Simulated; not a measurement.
# Single-point calculation of Li3S2

The run: single-point calculation of Li3S2 (5 atoms in the cell). Method and program: DFT, r2SCAN, plane waves, PAW, no spin polarisation.

The structure was built on a prototype by a generator; it need not be a known phase.

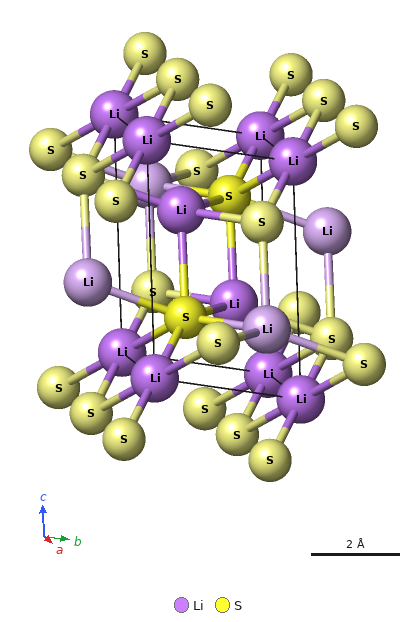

The structure (ball-and-stick view of the cell of the calculation, seen slightly off an axis; neighbours outside the cell are drawn fainter).

**The input**
```yaml
crystal:
  lattice:
    - [3.915111347, -0.0016428521, 0.0001450543]
    - [-1.8778714534, 3.8564111418, -0.0029187398]
    - [-0.9471043464, -1.2198541973, 5.2002547533]
  atoms:
    - { symbol: Li, position: [0.0, 0.0, 0.0] }
    - { symbol: Li, position: [0.5691407556, 0.3134839722, 0.6868062633] }
    - { symbol: Li, position: [0.4308592444, 0.6865160278, 0.3131937367] }
    - { symbol: S, position: [0.7264543091, 0.2855313345, 0.2515771401] }
    - { symbol: S, position: [0.2735456909, 0.7144686655, 0.7484228599] }
basis:
  ecutwfc: 420
kpoints:
  mp_grid: { grid: [12, 10, 8] }
hamiltonian:
  xc: r2scan
scf:
  occupations: { method: gaussian, width: 0.1 }
  n_extra_bands: 2
output:
  forces: true
  eigenvalues: true
  stress: true
```

Launch command:
```bash
dft run input.yaml --threads 1 --pin off --max-ram 2560MiB --backend cpu --events-out ev --progress --plain --runs-dir out
```

**What the program printed**
```
Warning: basis.ecutwfc = 420 eV is below the records' recommended 500 eV, and the density's cutoff is lower with it unless basis.ecutrho_ratio is high enough to keep the records' density cutoff: compare with a run at a higher cutoff
scf.n_extra_bands = 2 over 11 filled bands (N_el = 21.0): the run solves 13 bands
Engine: dft, x86_64-unknown-linux-gnu
Pseudopotentials: kind: paw
Pseudopotential: Li, paw, valence charge 3, recommended cutoff 500 eV (meta_gga), Li.paw
Pseudopotential: S, paw, valence charge 6, recommended cutoff 500 eV (meta_gga), S.paw
Functional definition: r2SCAN
  parameter k0 = 0.174
  parameter k1 = 0.065
  parameter a1 = 4.9479
  exchange = r2scan_x(k0 = k0, k1 = k1, a1 = a1)
  correlation = r2scan_c
Crystal: 5 atoms, lattice volume = 78.486 Å³
Basis set: ecut = 420 eV, 1521 PW (Γ), exchange–correlation on 108×120×160 points (64 copies of the dense FFT grid, shifted against one another)
Bands: 13, of which v1, the nominal top of the filled ones, is band 11 counted from 1 (10 counted from 0)
Symmetry: 2 space group operations
Space group: P-1 (ITA 2), of the structure as read, at distance tolerance 4.3e-5 Å
k-points: 484 of 960
Non-local potential: Li, projectors of the file, l = 0: 3, l = 1: 2, l = 2: 1
Non-local potential: S, projectors of the file, l = 0: 2, l = 1: 2, l = 2: 2
PAW form: soft (Blöchl's): semilocal exchange-correlation on the pseudo side does not see the compensation charge
PAW frozen core: S, regenerated for the run's functional (the file was generated under x = pbe(κ = 0.804, μ = 0.2195149727645171), c = pbe(β = 0.06672455060314922))
PAW one-centre angular grid: Li, 302 points (default); XC on 327 of its mesh's 2665 points in the sphere
PAW one-centre angular grid: S, 302 points (default); XC on 160 Gauss nodes
Initial density: superposition of atomic densities (neutral atoms: chi_scale 0, normalization atom), corrected by the library's trained network
Initial wavefunctions: pseudopotential atomic-orbital guess
Functional: x = r2scan, c = r2scan; τ floored in thin density (d = 2e-4 eV/Å³)
SCF iter   1: F=—  HF=-2432.776132 eV  |F-HF|=—  |Δ(HF+E_count)|=         —  Δρ=4.31e-3  dr2=1.01e-2  dr2_τ=7.96e-3  ethr=1.77e-3  ⟨swp⟩=5.1  Hψ=35608  notcnv=0
preconditioner: auto → Kerker (q_TF=auto, 2.190 Å⁻¹)  [metal: Δε(μ)=0.003 eV  Ē_g=9.430 eV  σ=0.100 eV  W_gap=0.02  n_scr=14 (ndim 8)  ℏωp=16.2 eV  f_vac=0.000  D(μ)=0.57/eV (n_scr^D=0)]
SCF iter   2: F=—  HF=-2432.865621 eV  |F-HF|=—  |Δ(HF+E_count)|=   8.95e-2  Δρ=2.82e-3  dr2=6.12e-3  dr2_τ=8.61e-5  ethr=4.82e-5  ⟨swp⟩=2.0  Hψ=16456  notcnv=0
SCF iter   3: F=—  HF=-2432.865594 eV  |F-HF|=—  |Δ(HF+E_count)|=   2.77e-5  Δρ=5.02e-4  dr2=3.02e-4  dr2_τ=3.98e-5  ethr=2.91e-5  ⟨swp⟩=2.3  Hψ=9950  notcnv=0
SCF iter   4: F=—  HF=-2432.865697 eV  |F-HF|=—  |Δ(HF+E_count)|=   1.04e-4  Δρ=2.04e-4  dr2=3.08e-5  dr2_τ=7.69e-7  ethr=1.44e-6  ⟨swp⟩=2.3  Hψ=9746  notcnv=0
SCF iter   5: F=—  HF=-2432.865722 eV  |F-HF|=—  |Δ(HF+E_count)|=   2.50e-5  Δρ=3.61e-5  dr2=1.35e-6  dr2_τ=3.10e-8  ethr=1.47e-7  ⟨swp⟩=2.0  Hψ=10037  notcnv=0
SCF iter   6: F=—  HF=-2432.865723 eV  |F-HF|=—  |Δ(HF+E_count)|=   1.18e-6  Δρ=9.39e-6  dr2=1.27e-7  dr2_τ=3.82e-9  ethr=6.45e-9  ⟨swp⟩=2.0  Hψ=9933  notcnv=0
SCF iter   7: F=-2432.865723 eV  HF=-2432.865723 eV  |F-HF|=3.71e-10  |Δ(HF+E_count)|=   5.03e-8  Δρ=2.68e-6  dr2=1.13e-8  dr2_τ=3.07e-10  ethr=4.76e-10  ⟨swp⟩=4.1  Hψ=22943  notcnv=0
SCF 1 converged in 7 iterations: F = -2432.865723 eV  dr2 = 1.13e-8
  greatest PAW one-centre occupation: 0.999 electrons in one spin orbital (limit 2), on the Li atom at site 2 (counted from 0), in its partial waves of l = 0
SCF converged after 7 iterations
Free energy (F): -2432.865723 eV
Harris-Foulkes:  -2432.865723 eV  (|F-HF|=3.71e-10)
Internal energy: -2432.862858 eV  (E = F + TS)
E sigma→0 (E₀):  -2432.864291 eV
Entropy (-TS):   -0.002866 eV (-0.573 meV/atom)
Fermi energy:    3.811138 eV
--- Per-component energies (eV) ---
  E_band       = -281.281075
  E_kinetic    = 279.990390
  E_local      = -584.921668  (includes V_loc(G=0)·N_el)
  E_nonlocal   = -42.982602
  E_hartree    = 174.300245
  E_xc         = -216.116574
  E_vxc        = -235.871918  (∫ρ·V_xc dr)
  E_paw        = -1284.488279  (= ΣΔE_a)
  E_vpaw       = -58.040810  (= ΣTr[D̂ρ^β])
  E_aug_tail   = 0.000045  (compensation charges beyond the density's cutoff)
  E_vtau       = 11.945675  (kinetic-family band-sum trace: ∫τ·v_τ [+ j·A + Jᵃ·Aᵃ] dr)
  E_ewald      = -758.424881
  E_core_change = -0.219534  (= ΣΔE_core)
  E_smearing   = -0.002866  (= −TS)
  E_closure    = -0.000000  (closes the sum)
  Σ components = -2432.865723   (vs F -2432.865723, Δ=0.00e0)
--- Forces (eV/Å), atoms counted from 1 ---
  atom   1  Li     0.00000000     0.00000000     0.00000000
  atom   2  Li     0.01230172     0.00822206    -0.01098697
  atom   3  Li    -0.01230172    -0.00822206     0.01098697
  atom   4  S     -0.00151647    -0.01194524    -0.00951125
  atom   5  S      0.00151647     0.01194524     0.00951125
  max |Σ_I F_I| component: 0.00e0 eV/Å
--- Stress (GPa, compression-positive) ---
       -0.427584       0.015698       0.050768
        0.015679      -0.331299       0.146344
        0.050784       0.146345      -0.131457
  P = ⅓ Tr σ = -0.2968 GPa (-2.968 kbar)
--- Band table (eV; the first three rows and the last of 484) ---
  k-point 0: bands = ["-43.2789", "-43.0445", "-43.0328", "-9.6683", "-7.8799", "-0.9265", "1.4746", "1.7753", "1.9161", "2.4672", "4.9503", "7.6078", "8.1412"]
  k-point 1: bands = ["-43.2789", "-43.0445", "-43.0328", "-9.6189", "-7.9790", "-0.7248", "1.4751", "1.7919", "1.9025", "2.4332", "4.6641", "7.7138", "8.2468"]
  k-point 2: bands = ["-43.2788", "-43.0445", "-43.0328", "-9.4734", "-8.2384", "-0.1650", "1.4832", "1.7868", "1.9180", "2.3354", "3.9300", "7.9376", "8.5537"]
  k-point 483: bands = ["-43.2779", "-43.0390", "-43.0376", "-8.6839", "-8.5873", "-0.2398", "0.1813", "1.0903", "1.3528", "1.8667", "2.1741", "8.4120", "9.8973"]
```

**Results in brief**

- outcome: converged
- space group (tolerance 0.01 Å): P-1 (2)
- electrons treated: 21
- free energy: −2432.8657 eV
- Fermi energy: 3.811 eV
- gap on the k-point mesh: none (metallic)
- pressure: −0.30 GPa
- largest force (length of the vector): 0.018 eV/Å
- hardware: 1 thread of Intel Xeon (Granite Rapids), 192 GiB of memory available, shared host
- wall time: 23 s
- peak memory: 0.83 GiB

**Remarks**

Settings chosen away from the usual ones: hamiltonian.xc set to r2scan (from pbe); scf.n_extra_bands set to 2. These settings are looser than, or depart from, a standard set-up, so the numbers are not reference values for this system. The program warns: the cutoff is below the recommended one. The cell holds an odd number of electrons but the run has no spin polarisation, so it comes out as a metal.
